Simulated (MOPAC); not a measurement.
## Energy and gradient calculation, with input and output: C₇H₁₆ (part 1 of 2)

The run: energy and gradient calculation of C₇H₁₆, SMILES CCC(C)(C)CC. Method and program: RM1, RHF (MOPAC 23.2.5).

The geometry comes from this level: PBE0-D4/def2-TZVP.

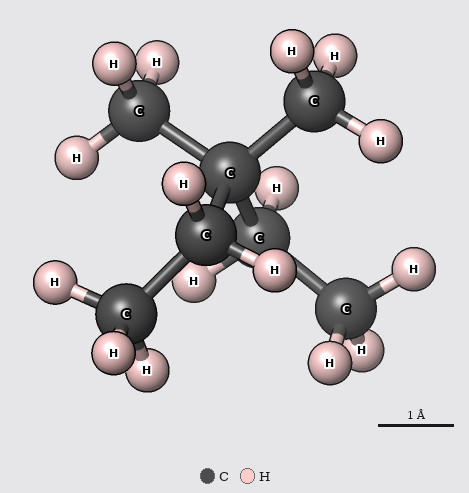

**Figure 1.** The structure as given in the input (ball-and-stick view, seen at a tilt).

The input (c7h16.mop):
```
RM1 GRADIENTS BONDS 1SCF DISP THREADS=1 AUX(PRECISION=6)
RM1 gradient
CCC(C)(C)CC
C     -0.718300 1     1.219800 1     1.717400 1
C      0.483700 1     0.530500 1     1.093600 1
C      0.360100 1     0.166100 1    -0.393800 1
C      1.632400 1    -0.569300 1    -0.808800 1
C      0.240100 1     1.432200 1    -1.238800 1
C     -0.872400 1    -0.709000 1    -0.668400 1
C     -0.970600 1    -1.998600 1     0.129300 1
H     -0.961900 1     2.155800 1     1.209700 1
H     -0.521500 1     1.460100 1     2.764800 1
H     -1.609500 1     0.588000 1     1.691700 1
H      0.708900 1    -0.379800 1     1.659700 1
H      1.365400 1     1.172500 1     1.206100 1
H      1.794800 1    -1.469300 1    -0.210900 1
H      2.508100 1     0.072900 1    -0.678600 1
H      1.589000 1    -0.865900 1    -1.860800 1
H      1.089800 1     2.099900 1    -1.068600 1
H     -0.674600 1     1.985900 1    -1.013700 1
H      0.218800 1     1.183700 1    -2.303700 1
H     -1.772900 1    -0.110200 1    -0.494500 1
H     -0.879200 1    -0.946300 1    -1.738900 1
H     -1.035000 1    -1.809700 1     1.203600 1
H     -1.864300 1    -2.558400 1    -0.155600 1
H     -0.110900 1    -2.650800 1    -0.040700 1
```

Run on 1 thread of Arm Neoverse N1, 60 GiB of memory available, shared host.

Launched with:
```bash
mopac c7h16.mop
```

Output:
```
MOPAC v23.2.5
RM1 CALCULATION RESULTS

 *  RM1        - The RM1 Hamiltonian to be used
 *  1SCF       - DO 1 SCF AND THEN STOP
 *  THREADS=1  - MULTI-THREADING NOT USED
 *  AUX        - OUTPUT AUXILIARY INFORMATION
 *  GRADIENTS  - ALL GRADIENTS TO BE PRINTED
 *  DISP       - PRINT DISPERSION AND HYDROGEN BOND ENERGIES
 *  BONDS      - FINAL BOND-ORDER MATRIX TO BE PRINTED
RM1 GRADIENTS BONDS 1SCF DISP THREADS=1 AUX(PRECISION=6)
 RM1 gradient
 CCC(C)(C)CC
   ATOM   CHEMICAL          X               Y               Z
  NUMBER   SYMBOL      (ANGSTROMS)     (ANGSTROMS)     (ANGSTROMS)

     1       C         -0.71830000  *   1.21980000  *   1.71740000  *
     2       C          0.48370000  *   0.53050000  *   1.09360000  *
     3       C          0.36010000  *   0.16610000  *  -0.39380000  *
     4       C          1.63240000  *  -0.56930000  *  -0.80880000  *
     5       C          0.24010000  *   1.43220000  *  -1.23880000  *
     6       C         -0.87240000  *  -0.70900000  *  -0.66840000  *
     7       C         -0.97060000  *  -1.99860000  *   0.12930000  *
     8       H         -0.96190000  *   2.15580000  *   1.20970000  *
     9       H         -0.52150000  *   1.46010000  *   2.76480000  *
    10       H         -1.60950000  *   0.58800000  *   1.69170000  *
    11       H          0.70890000  *  -0.37980000  *   1.65970000  *
    12       H          1.36540000  *   1.17250000  *   1.20610000  *
    13       H          1.79480000  *  -1.46930000  *  -0.21090000  *
    14       H          2.50810000  *   0.07290000  *  -0.67860000  *
    15       H          1.58900000  *  -0.86590000  *  -1.86080000  *
    16       H          1.08980000  *   2.09990000  *  -1.06860000  *
    17       H         -0.67460000  *   1.98590000  *  -1.01370000  *
    18       H          0.21880000  *   1.18370000  *  -2.30370000  *
    19       H         -1.77290000  *  -0.11020000  *  -0.49450000  *
    20       H         -0.87920000  *  -0.94630000  *  -1.73890000  *
    21       H         -1.03500000  *  -1.80970000  *   1.20360000  *
    22       H         -1.86430000  *  -2.55840000  *  -0.15560000  *
    23       H         -0.11090000  *  -2.65080000  *  -0.04070000  *

          CARTESIAN COORDINATES

    NO.       ATOM           X           Y           Z

     1         C         -0.7183      1.2198      1.7174
     2         C          0.4837      0.5305      1.0936
     3         C          0.3601      0.1661     -0.3938
     4         C          1.6324     -0.5693     -0.8088
     5         C          0.2401      1.4322     -1.2388
     6         C         -0.8724     -0.7090     -0.6684
     7         C         -0.9706     -1.9986      0.1293
     8         H         -0.9619      2.1558      1.2097
     9         H         -0.5215      1.4601      2.7648
    10         H         -1.6095      0.5880      1.6917
    11         H          0.7089     -0.3798      1.6597
    12         H          1.3654      1.1725      1.2061
    13         H          1.7948     -1.4693     -0.2109
    14         H          2.5081      0.0729     -0.6786
    15         H          1.5890     -0.8659     -1.8608
    16         H          1.0898      2.0999     -1.0686
    17         H         -0.6746      1.9859     -1.0137
    18         H          0.2188      1.1837     -2.3037
    19         H         -1.7729     -0.1102     -0.4945
    20         H         -0.8792     -0.9463     -1.7389
    21         H         -1.0350     -1.8097      1.2036
    22         H         -1.8643     -2.5584     -0.1556
    23         H         -0.1109     -2.6508     -0.0407

           Empirical Formula: C7 H16  =    23 atoms

      MOLECULAR POINT GROUP   :   C2

      RHF CALCULATION, NO. OF DOUBLY OCCUPIED LEVELS = 22

 -------------------------------------------------------------------------------
 RM1 GRADIENTS BONDS 1SCF DISP THREADS=1 AUX(PRECISION=6)
 RM1 gradient
 CCC(C)(C)CC

     1SCF WAS SPECIFIED, SO BFGS WAS NOT USED
     SCF FIELD WAS ACHIEVED

                              RM1 CALCULATION

          FINAL HEAT OF FORMATION =        -42.57275 KCAL/MOL =    -178.12440 KJ/MOL

          TOTAL ENERGY            =     -25512.14968 KCAL/MOL = ELECTRONIC ENERGY + CORE-CORE REPULSION
          ENERGY OF ATOMS         =      25469.57692 KCAL/MOL
                              SUM =        -42.57275 KCAL/MOL
          DISPERSION ENERGY       =          0.00000 KCAL/MOL
                              SUM =        -42.57275 KCAL/MOL = FINAL HEAT OF FORMATION

          TOTAL ENERGY            =      -1106.31152 EV
          ELECTRONIC ENERGY       =      -5911.68356 EV
          CORE-CORE REPULSION     =       4805.37204 EV
          COSMO AREA              =        159.10 SQUARE ANGSTROMS
          COSMO VOLUME            =        165.07 CUBIC ANGSTROMS

          GRADIENT NORM           =         41.57118          =       8.66819 PER ATOM
          IONIZATION POTENTIAL    =         10.958537 EV
          HOMO LUMO ENERGIES (EV) =        -10.959  3.938
          NO. OF FILLED LEVELS    =         22
          MOLECULAR WEIGHT        =        100.2034         POINT GROUP:  C2

          MOLECULAR DIMENSIONS (Angstroms)

            Atom       Atom       Distance
            H    15    H     9     5.59112
            H    22    H    16     5.59066
            H    13    H    17     3.59644

          SCF CALCULATIONS        =          1

          WALL-CLOCK TIME         =      0.023 SECONDS
          COMPUTATION TIME        =      0.021 SECONDS

          LARGEST ATOMIC GRADIENTS

          Atom     Label                     Cartesian Gradients           Cartesian Coordinates       |Gradient|
                                           X          Y          Z        X          Y          Z

            12       H                  -9.773     -6.619     -4.672    1.36540    1.17250    1.20610     12.695
            20       H                   3.387      3.655     11.612   -0.87920   -0.94630   -1.73890     12.636
            19       H                  11.443     -5.023     -0.020   -1.77290   -0.11020   -0.49450     12.497
             3       C                   7.970      3.704     -8.832    0.36010    0.16610   -0.39380     12.460
            11       H                  -3.841      8.504     -8.243    0.70890   -0.37980    1.65970     12.451
             7       C                  -6.243     -9.956      2.372   -0.97060   -1.99860    0.12930     11.989
             1       C                  -4.885      4.893      9.701   -0.71830    1.21980    1.71740     11.913
             6       C                  -7.886     -0.708     -4.867   -0.87240   -0.70900   -0.66840      9.294
             2       C                   5.557     -0.350      7.440    0.48370    0.53050    1.09360      9.292
             4       C                   5.819     -2.903     -1.123    1.63240   -0.56930   -0.80880      6.600

       FINAL  POINT  AND  DERIVATIVES

   PARAMETER     ATOM    TYPE            VALUE        GRADIENT
      1          1  C    CARTESIAN X    -0.718300     -4.885194  KCAL/ANGSTROM
      2          1  C    CARTESIAN Y     1.219800      4.892860  KCAL/ANGSTROM
      3          1  C    CARTESIAN Z     1.717400      9.701227  KCAL/ANGSTROM
      4          2  C    CARTESIAN X     0.483700      5.556726  KCAL/ANGSTROM
      5          2  C    CARTESIAN Y     0.530500     -0.349974  KCAL/ANGSTROM
      6          2  C    CARTESIAN Z     1.093600      7.439728  KCAL/ANGSTROM
      7          3  C    CARTESIAN X     0.360100      7.970459  KCAL/ANGSTROM
      8          3  C    CARTESIAN Y     0.166100      3.703896  KCAL/ANGSTROM
      9          3  C    CARTESIAN Z    -0.393800     -8.831629  KCAL/ANGSTROM
     10          4  C    CARTESIAN X     1.632400      5.819345  KCAL/ANGSTROM
     11          4  C    CARTESIAN Y    -0.569300     -2.903051  KCAL/ANGSTROM
     12          4  C    CARTESIAN Z    -0.808800     -1.123083  KCAL/ANGSTROM
     13          5  C    CARTESIAN X     0.240100     -1.101243  KCAL/ANGSTROM
     14          5  C    CARTESIAN Y     1.432200      5.009361  KCAL/ANGSTROM
     15          5  C    CARTESIAN Z    -1.238800     -3.941410  KCAL/ANGSTROM
     16          6  C    CARTESIAN X    -0.872400     -7.886018  KCAL/ANGSTROM
     17          6  C    CARTESIAN Y    -0.709000     -0.708143  KCAL/ANGSTROM
     18          6  C    CARTESIAN Z    -0.668400     -4.867435  KCAL/ANGSTROM
     19          7  C    CARTESIAN X    -0.970600     -6.243357  KCAL/ANGSTROM
     20          7  C    CARTESIAN Y    -1.998600     -9.956139  KCAL/ANGSTROM
     21          7  C    CARTESIAN Z     0.129300      2.371818  KCAL/ANGSTROM
     22          8  H    CARTESIAN X    -0.961900      2.640830  KCAL/ANGSTROM
     23          8  H    CARTESIAN Y     2.155800     -4.697000  KCAL/ANGSTROM
     24          8  H    CARTESIAN Z     1.209700      0.618456  KCAL/ANGSTROM
     25          9  H    CARTESIAN X    -0.521500      0.604083  KCAL/ANGSTROM
     26          9  H    CARTESIAN Y     1.460100     -2.068430  KCAL/ANGSTROM
     27          9  H    CARTESIAN Z     2.764800     -5.778044  KCAL/ANGSTROM
     28         10  H    CARTESIAN X    -1.609500      5.094725  KCAL/ANGSTROM
     29         10  H    CARTESIAN Y     0.588000      1.140518  KCAL/ANGSTROM
     30         10  H    CARTESIAN Z     1.691700     -1.479296  KCAL/ANGSTROM
     31         11  H    CARTESIAN X     0.708900     -3.841311  KCAL/ANGSTROM
     32         11  H    CARTESIAN Y    -0.379800      8.503912  KCAL/ANGSTROM
     33         11  H    CARTESIAN Z     1.659700     -8.243366  KCAL/ANGSTROM
     34         12  H    CARTESIAN X     1.365400     -9.772939  KCAL/ANGSTROM
     35         12  H    CARTESIAN Y     1.172500     -6.619221  KCAL/ANGSTROM
     36         12  H    CARTESIAN Z     1.206100     -4.671872  KCAL/ANGSTROM
     37         13  H    CARTESIAN X     1.794800     -3.378367  KCAL/ANGSTROM
     38         13  H    CARTESIAN Y    -1.469300      4.442002  KCAL/ANGSTROM
     39         13  H    CARTESIAN Z    -0.210900     -0.558223  KCAL/ANGSTROM
     40         14  H    CARTESIAN X     2.508100     -6.302102  KCAL/ANGSTROM
     41         14  H    CARTESIAN Y     0.072900      0.058747  KCAL/ANGSTROM
     42         14  H    CARTESIAN Z    -0.678600      1.104494  KCAL/ANGSTROM
     43         15  H    CARTESIAN X     1.589000     -2.931808  KCAL/ANGSTROM
     44         15  H    CARTESIAN Y    -0.865900      2.826211  KCAL/ANGSTROM
     45         15  H    CARTESIAN Z    -1.860800      3.551525  KCAL/ANGSTROM
     46         16  H    CARTESIAN X     1.089800     -1.609701  KCAL/ANGSTROM
     47         16  H    CARTESIAN Y     2.099900     -4.925888  KCAL/ANGSTROM
     48         16  H    CARTESIAN Z    -1.068600      1.447847  KCAL/ANGSTROM
     49         17  H    CARTESIAN X    -0.674600      2.773985  KCAL/ANGSTROM
     50         17  H    CARTESIAN Y     1.985900     -4.670327  KCAL/ANGSTROM
     51         17  H    CARTESIAN Z    -1.013700      1.215812  KCAL/ANGSTROM
     52         18  H    CARTESIAN X     0.218800      0.087561  KCAL/ANGSTROM
     53         18  H    CARTESIAN Y     1.183700     -2.938546  KCAL/ANGSTROM
     54         18  H    CARTESIAN Z    -2.303700      5.674872  KCAL/ANGSTROM
```
